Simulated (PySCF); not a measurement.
# Cl₂F−, cut into parts across a bond: interaction energy

What interaction energy should one expect for `FCl` with `[Cl-]`?

Computed with PySCF 2.14.0; each step states its level. No surroundings beyond the atoms listed, unless a continuum is named. Atoms count from 0, parts from 1.

## Step 1: Starting point

3 atoms, charge -1, multiplicity 1; geometry: GFN2-xTB. Parts: 1 = atoms 0–1, `FCl`, charge 0; 2 = atom 2, `[Cl-]`, charge -1. In the given geometry Cl0 and Cl2 of different parts are bonded (2.21 Å), so values for the parts refer to these atom groups.

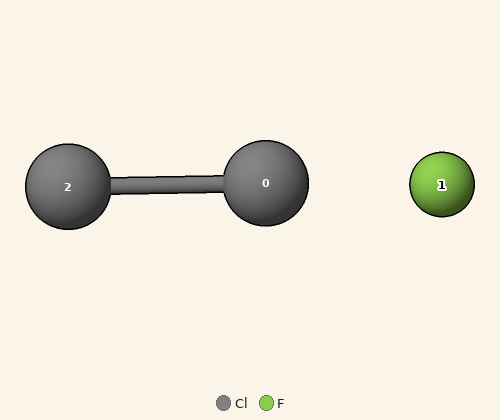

The starting geometry (chlorine grey, fluorine green), atoms numbered.

## Step 2: Optimising the geometry at PBE0-D3(BJ)/def2-TZVPD

Job settings and geometry (Å):

```
{"job": {"xc": "PBE0", "basis": "def2-TZVPD", "d3": "d3bj", "grid": 3, "kind": "geom", "shake": 0.01}, "charge": -1, "multiplicity": 1, "parts": [{"atoms": "0-1", "charge": 0, "multiplicity": 1}, {"atoms": "2-2", "charge": -1, "multiplicity": 1}]}
Cl     0.932774    -0.324775    -0.464834
F     -0.875909     0.114093     0.191551
Cl     2.950150    -0.783370    -1.241925
```

Started as:

```console
> OMP_NUM_THREADS=1 python cluster_run.py task.json out
```

One launch serves the whole session: the jobs run in the order shown.

What it wrote:

```text
step   0  E = -1019.95672328  max force = 0.014485
step   1  E = -1019.95558907  max force = 0.010119
step   2  E = -1019.95762179  max force = 0.005924
step   3  E = -1019.95836107  max force = 0.001405
step   4  E = -1019.95837446  max force = 0.000908
step   5  E = -1019.95838072  max force = 0.000501
step   6  E = -1019.95838275  max force = 0.000072
optimisation converged
```

Run time: 44 s. Hardware: 1 thread of Arm Neoverse N1, shared host; peak memory 0.52 GiB.

The steps of the relaxation: (the energy doesn't fall at every step)

```tsv
step	energy from step 0 (eV)	largest force component (eV/Å)
0	0.0000	0.7448
1	0.0309	0.5203
2	-0.0244	0.3046
3	-0.0446	0.0722
4	-0.0449	0.0467
5	-0.0451	0.0258
6	-0.0452	0.0037
```

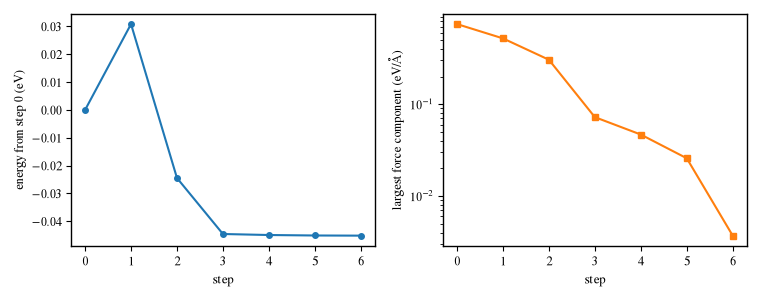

Energy and largest force along the relaxation.

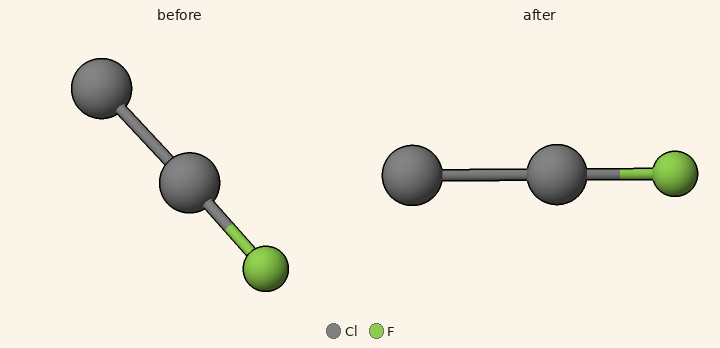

Before and after, at one scale.

Distances of close pairs at the start and the end, largest changes first:

```tsv
bond	before (Å)	after (Å)	change (Å)
Cl0–F1	1.974	1.863	-0.111
Cl0–Cl2	2.210	2.281	+0.071
```

The end geometry stands in the next job.

```tsv
at the end point	value
point group (found at 0.08 Å tolerance)	Cinfv
rotational constants (GHz, main isotopes)	2.239, 2.239
```

Contacts at the end point (a selection, picked against the atoms' radii; other short pairs can be missing):

```tsv
atoms	distance (Å)	kind (by distance and angle)	angle (°)
Cl0···Cl2	2.28	bonding distance	–
```

Against the parts relaxed at this level the binding energy is -35.48 kcal/mol, without counterpoise.

## Step 3: Coupled-cluster interaction energy: CCSD(T) and MP2, 2.28 Å

Job settings and geometry (Å):

```
{"job": {"kind": "intercc", "basis": "aug-cc-pVDZ", "basis_mid": "aug-cc-pVTZ", "basis_large": "aug-cc-pVQZ"}, "charge": -1, "multiplicity": 1, "parts": [{"atoms": "0-1", "charge": 0, "multiplicity": 1}, {"atoms": "2-2", "charge": -1, "multiplicity": 1}]}
Cl     0.938351    -0.387657    -0.394851
F      0.083968    -1.140743     1.079309
Cl     1.984187     0.534398    -2.199837
```

With the program's defaults for keys left out, this is: CCSD(T)/aug-cc-pVDZ and MP2/aug-cc-pVTZ, aug-cc-pVQZ counterpoise interaction energy, frozen core, gas phase.

What it wrote:

```text
part 1, own basis, geometry of the cluster
final grid: 23352 points
cycle   1  E = -558.8385029531  dE = -2.211e-01  |g| = 3.800e-01  |ddm| = 1.833e+00
cycle   2  E = -558.8582706988  dE = -1.977e-02  |g| = 2.910e-01  |ddm| = 6.302e-01
cycle   3  E = -558.8710171890  dE = -1.275e-02  |g| = 4.856e-02  |ddm| = 2.740e-01
cycle   4  E = -558.8715166281  dE = -4.994e-04  |g| = 1.344e-02  |ddm| = 5.574e-02
cycle   5  E = -558.8715765606  dE = -5.993e-05  |g| = 3.019e-03  |ddm| = 1.997e-02
cycle   6  E = -558.8715827309  dE = -6.170e-06  |g| = 1.522e-03  |ddm| = 7.188e-03
cycle   7  E = -558.8715840984  dE = -1.368e-06  |g| = 4.008e-04  |ddm| = 3.877e-03
cycle   8  E = -558.8715842159  dE = -1.175e-07  |g| = 7.933e-05  |ddm| = 1.265e-03
cycle   9  E = -558.8715842190  dE = -3.080e-09  |g| = 1.218e-05  |ddm| = 1.658e-04
cycle  10  E = -558.8715842191  dE = -9.243e-11  |g| = 2.206e-06  |ddm| = 2.602e-05
converged SCF energy = -558.8715842191

part 2, own basis, geometry of the cluster
final grid: 11752 points
cycle   1  E = -459.5313811503  dE = -2.624e-01  |g| = 3.308e-01  |ddm| = 5.018e-01
cycle   2  E = -459.5679486961  dE = -3.657e-02  |g| = 1.745e-01  |ddm| = 9.729e-01
cycle   3  E = -459.5736707431  dE = -5.722e-03  |g| = 1.447e-02  |ddm| = 1.846e-01
cycle   4  E = -459.5737325466  dE = -6.180e-05  |g| = 2.898e-03  |ddm| = 3.265e-02
cycle   5  E = -459.5737369306  dE = -4.384e-06  |g| = 3.723e-04  |ddm| = 1.275e-02
cycle   6  E = -459.5737370341  dE = -1.035e-07  |g| = 1.955e-05  |ddm| = 2.526e-03
cycle   7  E = -459.5737370343  dE = -2.409e-10  |g| = 2.152e-06  |ddm| = 8.779e-05
converged SCF energy = -459.5737370343

part 1, own basis, relaxed alone
final grid: 23352 points
cycle   1  E = -558.8791380846  dE =  5.901e-02  |g| = 3.551e-01  |ddm| = 1.872e+00
cycle   2  E = -558.9009261553  dE = -2.179e-02  |g| = 1.484e-01  |ddm| = 4.307e-01
cycle   3  E = -558.9041528100  dE = -3.227e-03  |g| = 4.284e-02  |ddm| = 1.456e-01
cycle   4  E = -558.9044673613  dE = -3.146e-04  |g| = 1.189e-02  |ddm| = 4.542e-02
cycle   5  E = -558.9045080739  dE = -4.071e-05  |g| = 1.843e-03  |ddm| = 1.365e-02
cycle   6  E = -558.9045096194  dE = -1.545e-06  |g| = 4.209e-04  |ddm| = 2.418e-03
cycle   7  E = -558.9045097469  dE = -1.275e-07  |g| = 1.489e-04  |ddm| = 9.461e-04
cycle   8  E = -558.9045097607  dE = -1.380e-08  |g| = 3.598e-05  |ddm| = 3.691e-04
cycle   9  E = -558.9045097617  dE = -9.520e-10  |g| = 8.077e-06  |ddm| = 1.048e-04
converged SCF energy = -558.9045097617

part 2, own basis, relaxed alone: E = -459.5737370343 (as before)

cluster
final grid: 4336 points
cycle   1  E = -1018.4714580167  dE = -9.126e-02  |g| = 1.781e-01  |ddm| = 1.087e+00
cycle   2  E = -1018.4889087085  dE = -1.745e-02  |g| = 9.104e-02  |ddm| = 3.822e-01
cycle   3  E = -1018.4936873778  dE = -4.779e-03  |g| = 6.649e-02  |ddm| = 1.997e-01
cycle   4  E = -1018.4966853679  dE = -2.998e-03  |g| = 1.531e-02  |ddm| = 2.055e-01
cycle   5  E = -1018.4969283137  dE = -2.429e-04  |g| = 4.695e-03  |ddm| = 6.497e-02
cycle   6  E = -1018.4969406865  dE = -1.237e-05  |g| = 1.434e-03  |ddm| = 1.266e-02
cycle   7  E = -1018.4969416803  dE = -9.938e-07  |g| = 3.606e-04  |ddm| = 3.734e-03
cycle   8  E = -1018.4969417573  dE = -7.701e-08  |g| = 1.069e-04  |ddm| = 1.136e-03
cycle   9  E = -1018.4969417684  dE = -1.110e-08  |g| = 3.691e-05  |ddm| = 4.143e-04
cycle  10  E = -1018.4969417693  dE = -9.347e-10  |g| = 9.160e-06  |ddm| = 1.139e-04
converged SCF energy = -1018.4969417693

part 1 in the basis of the cluster
final grid: 4336 points
cycle   1  E = -558.8717115721  dE = -1.213e-04  |g| = 1.940e-03  |ddm| = 1.352e-01
cycle   2  E = -558.8717128607  dE = -1.289e-06  |g| = 2.388e-04  |ddm| = 1.350e-02
cycle   3  E = -558.8717128851  dE = -2.435e-08  |g| = 5.936e-05  |ddm| = 1.983e-03
cycle   4  E = -558.8717128856  dE = -5.103e-10  |g| = 2.376e-05  |ddm| = 1.010e-04
converged SCF energy = -558.8717128856

part 2 in the basis of the cluster
final grid: 4336 points
cycle   1  E = -459.5735103835  dE = -2.964e-05  |g| = 1.283e-03  |ddm| = 6.354e-02
cycle   2  E = -459.5735109590  dE = -5.755e-07  |g| = 2.731e-04  |ddm| = 7.917e-03
cycle   3  E = -459.5735110034  dE = -4.433e-08  |g| = 1.285e-04  |ddm| = 1.262e-03
cycle   4  E = -459.5735110085  dE = -5.186e-09  |g| = 1.706e-05  |ddm| = 4.130e-04
cycle   5  E = -459.5735110088  dE = -2.814e-10  |g| = 1.637e-06  |ddm| = 1.551e-04
converged SCF energy = -459.5735110088

Interaction energy (kcal/mol)
  counterpoise      -43.091
  uncorrected       -44.184
  dispersion part     0.000
  deformation        11.222
  binding           -31.869

Decomposition of the uncorrected value (kcal/mol)
  electrostatic     -69.309
  Pauli             110.020
  orbital           -73.260
  dispersion          0.000
  correlation       -11.634

Charge of each part in the cluster: -0.289 -0.711
part 1, own basis, geometry of the cluster
final grid: 23352 points
cycle   1  E = -558.8487992714  dE = -2.217e-01  |g| = 3.907e-01  |ddm| = 1.920e+00
cycle   2  E = -558.8689018381  dE = -2.010e-02  |g| = 2.960e-01  |ddm| = 8.947e-01
cycle   3  E = -558.8819572096  dE = -1.306e-02  |g| = 5.093e-02  |ddm| = 3.540e-01
cycle   4  E = -558.8824870195  dE = -5.298e-04  |g| = 1.407e-02  |ddm| = 5.856e-02
cycle   5  E = -558.8825488832  dE = -6.186e-05  |g| = 3.040e-03  |ddm| = 2.707e-02
cycle   6  E = -558.8825549068  dE = -6.024e-06  |g| = 1.558e-03  |ddm| = 7.028e-03
cycle   7  E = -558.8825563162  dE = -1.409e-06  |g| = 4.665e-04  |ddm| = 4.109e-03
cycle   8  E = -558.8825564699  dE = -1.536e-07  |g| = 9.476e-05  |ddm| = 1.489e-03
cycle   9  E = -558.8825564747  dE = -4.784e-09  |g| = 1.501e-05  |ddm| = 2.488e-04
cycle  10  E = -558.8825564748  dE = -1.396e-10  |g| = 2.893e-06  |ddm| = 3.582e-05
converged SCF energy = -558.8825564748

part 2, own basis, geometry of the cluster
final grid: 11752 points
cycle   1  E = -459.5342451570  dE = -2.626e-01  |g| = 3.296e-01  |ddm| = 7.092e-01
cycle   2  E = -459.5708423922  dE = -3.660e-02  |g| = 1.774e-01  |ddm| = 9.359e-01
cycle   3  E = -459.5765244725  dE = -5.682e-03  |g| = 1.539e-02  |ddm| = 4.004e-01
cycle   4  E = -459.5765884905  dE = -6.402e-05  |g| = 3.203e-03  |ddm| = 3.479e-02
cycle   5  E = -459.5765934595  dE = -4.969e-06  |g| = 4.344e-04  |ddm| = 1.106e-02
cycle   6  E = -459.5765936147  dE = -1.552e-07  |g| = 3.518e-05  |ddm| = 2.672e-03
cycle   7  E = -459.5765936161  dE = -1.445e-09  |g| = 1.941e-06  |ddm| = 2.890e-04
cycle   8  E = -459.5765936161  dE = -2.160e-12  |g| = 1.965e-07  |ddm| = 5.823e-06
converged SCF energy = -459.5765936161

part 1, own basis, relaxed alone
final grid: 23352 points
cycle   1  E = -558.8903817883  dE =  5.745e-02  |g| = 3.676e-01  |ddm| = 2.003e+00
cycle   2  E = -558.9125421253  dE = -2.216e-02  |g| = 1.544e-01  |ddm| = 6.933e-01
cycle   3  E = -558.9159223144  dE = -3.380e-03  |g| = 4.394e-02  |ddm| = 2.388e-01
cycle   4  E = -558.9162507197  dE = -3.284e-04  |g| = 1.262e-02  |ddm| = 5.131e-02
cycle   5  E = -558.9162954636  dE = -4.474e-05  |g| = 2.120e-03  |ddm| = 1.733e-02
cycle   6  E = -558.9162974227  dE = -1.959e-06  |g| = 5.044e-04  |ddm| = 2.891e-03
cycle   7  E = -558.9162976067  dE = -1.840e-07  |g| = 1.832e-04  |ddm| = 1.046e-03
cycle   8  E = -558.9162976274  dE = -2.068e-08  |g| = 4.495e-05  |ddm| = 4.894e-04
cycle   9  E = -558.9162976288  dE = -1.391e-09  |g| = 1.071e-05  |ddm| = 1.300e-04
cycle  10  E = -558.9162976289  dE = -7.049e-11  |g| = 1.767e-06  |ddm| = 3.941e-05
converged SCF energy = -558.9162976289

part 2, own basis, relaxed alone: E = -459.5765936161 (as before)

cluster
final grid: 4336 points
cycle   1  E = -1018.4856495145  dE = -9.141e-02  |g| = 1.807e-01  |ddm| = 1.002e+00
cycle   2  E = -1018.5032036446  dE = -1.755e-02  |g| = 9.187e-02  |ddm| = 3.842e-01
cycle   3  E = -1018.5080196847  dE = -4.816e-03  |g| = 6.705e-02  |ddm| = 1.939e-01
cycle   4  E = -1018.5110251343  dE = -3.005e-03  |g| = 1.631e-02  |ddm| = 2.018e-01
cycle   5  E = -1018.5113052696  dE = -2.801e-04  |g| = 4.914e-03  |ddm| = 7.405e-02
cycle   6  E = -1018.5113195192  dE = -1.425e-05  |g| = 1.559e-03  |ddm| = 1.500e-02
cycle   7  E = -1018.5113206377  dE = -1.119e-06  |g| = 3.752e-04  |ddm| = 4.544e-03
cycle   8  E = -1018.5113207141  dE = -7.640e-08  |g| = 1.085e-04  |ddm| = 1.283e-03
cycle   9  E = -1018.5113207252  dE = -1.113e-08  |g| = 3.887e-05  |ddm| = 4.586e-04
cycle  10  E = -1018.5113207263  dE = -1.050e-09  |g| = 1.122e-05  |ddm| = 1.341e-04
cycle  11  E = -1018.5113207263  dE = -5.502e-11  |g| = 2.632e-06  |ddm| = 3.272e-05
converged SCF energy = -1018.5113207263

part 1 in the basis of the cluster
final grid: 4336 points
cycle   1  E = -558.8826149893  dE = -5.314e-05  |g| = 1.232e-03  |ddm| = 1.591e-01
cycle   2  E = -558.8826154340  dE = -4.448e-07  |g| = 1.373e-04  |ddm| = 1.247e-02
cycle   3  E = -558.8826154415  dE = -7.423e-09  |g| = 1.526e-05  |ddm| = 1.583e-03
cycle   4  E = -558.8826154415  dE = -5.798e-11  |g| = 8.722e-06  |ddm| = 7.989e-05
converged SCF energy = -558.8826154415

part 2 in the basis of the cluster
final grid: 4336 points
cycle   1  E = -459.5763594898  dE = -8.559e-06  |g| = 9.747e-04  |ddm| = 7.739e-02
cycle   2  E = -459.5763599324  dE = -4.426e-07  |g| = 2.769e-04  |ddm| = 9.438e-03
cycle   3  E = -459.5763599790  dE = -4.658e-08  |g| = 1.147e-04  |ddm| = 1.451e-03
cycle   4  E = -459.5763599864  dE = -7.336e-09  |g| = 9.406e-06  |ddm| = 6.142e-04
cycle   5  E = -459.5763599865  dE = -9.362e-11  |g| = 9.168e-07  |ddm| = 2.140e-04
converged SCF energy = -459.5763599865

Interaction energy (kcal/mol)
  counterpoise      -44.957
  uncorrected       -45.564
  dispersion part     0.000
  deformation        12.230
  binding           -32.727

Decomposition of the uncorrected value (kcal/mol)
  electrostatic     -68.643
  Pauli             109.224
  orbital           -73.467
  dispersion          0.000
  correlation       -12.677

Charge of each part in the cluster: -0.289 -0.711
part 1 in the basis of the cluster: E(HF) = -558.833787259  E2 = -0.373802338  E(CCSD corr) = -0.388896207  (T) = -0.013426564
part 2 in the basis of the cluster: E(HF) = -459.563737084  E2 = -0.160936547  E(CCSD corr) = -0.172511982  (T) = -0.004453503
cluster: E(HF) = -1018.446079407  E2 = -0.545191122  E(CCSD corr) = -0.562530667  (T) = -0.020185277

Counterpoise interaction energy (kcal/mol)
  hf_small                 -30.469
  mp2_small                -37.028
  ccsd_small               -31.173
  ccsdt_small              -32.620
  hf_large                 -32.847
  mp2_large                -44.958
  hf_middle                -32.453
  mp2_middle               -43.091
  scs_mp2_large            -40.360
  mp2_limit                -46.032
  ccsdt_less_mp2             4.408
  ccsdt_limit_estimate     -41.625
  bsse_mp2_large             0.606
```

It took 48 s on 1 thread of Arm Neoverse N1, shared host; peak memory 0.46 GiB.

Contacts at this geometry (a selection, picked against the atoms' radii; other short pairs can be missing):

```tsv
atoms	distance (Å)	kind (by distance and angle)	angle (°)
Cl0···Cl2	2.28	bonding distance	–
```

Differences are taken before rounding.

```tsv
method	interaction energy (kcal/mol)	from CCSD(T), limit estimate (kcal/mol)
HF/aug-cc-pVDZ	-30.47	+11.16
MP2/aug-cc-pVDZ	-37.03	+4.60
CCSD/aug-cc-pVDZ	-31.17	+10.45
CCSD(T)/aug-cc-pVDZ	-32.62	+9.00
HF/aug-cc-pVQZ	-32.85	+8.78
MP2/aug-cc-pVQZ	-44.96	-3.33
SCS-MP2/aug-cc-pVQZ	-40.36	+1.26
MP2, extrapolated	-46.03	-4.41
CCSD(T), limit estimate	-41.62	0
```

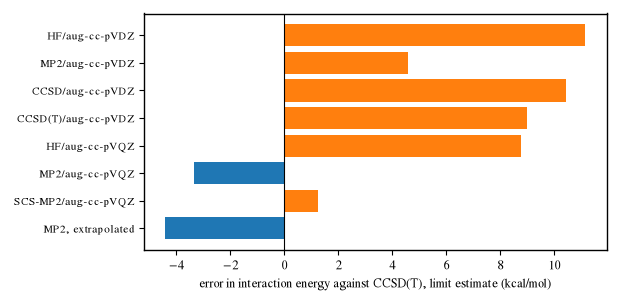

Deviations from CCSD(T), limit estimate, method by method.

These energies keep the parts at their geometry in the cluster; deforming them to it costs 12.23 kcal/mol (MP2).

[end of part 1 of 4]
